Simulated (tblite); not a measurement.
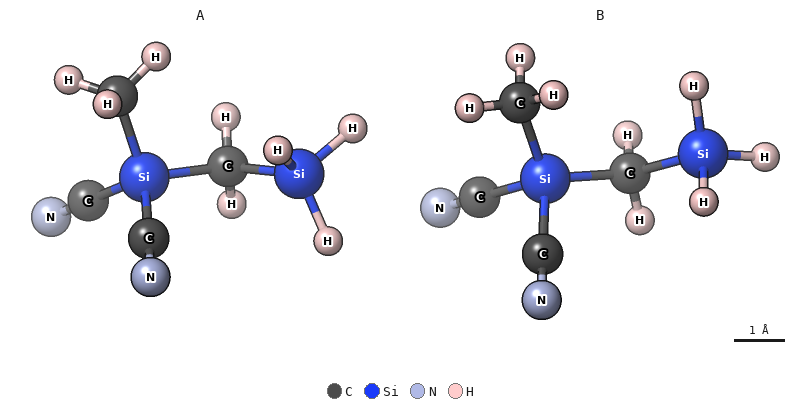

Two geometries of C4H8N2Si2, drawn at one scale. One is the start of a relaxation, the other its converged end. A ball-and-stick model, seen from a free direction.

The calculation used GFN2-xTB geometry optimisation, gas phase (tblite 0.8.0). 

### Which one is relaxed?

Structure B is the relaxed one. The energy falls by 12.9 kcal/mol in 180 geometry steps. The atom that moves furthest after the best rigid fit is an H atom (1.60 Å). Largest moves by element: H 1.60 Å, N 0.64 Å, Si 0.42 Å, C 0.41 Å. Among the contacts that change: C–Si 1.790 → 1.874 Å, C–Si 1.838 → 1.910 Å, C–Si 1.814 → 1.876 Å, C–Si 1.849 → 1.895 Å. Bond angles that change, for instance: C–Si–C 113.1° → 102.9°, C–Si–C 108.7° → 115.7°, Si–C–H 113.7° → 108.8°. Groups turn about C–Si by about 65°, C–Si by about 40°, C–Si by about 30°.

Time and hardware: the GFN2-xTB geometry optimisation behind this (16 atoms in its input) needed 1.5 s of wall time on one thread of Arm Neoverse V1, with a peak memory of 0.18 GiB. The host was shared with other jobs.
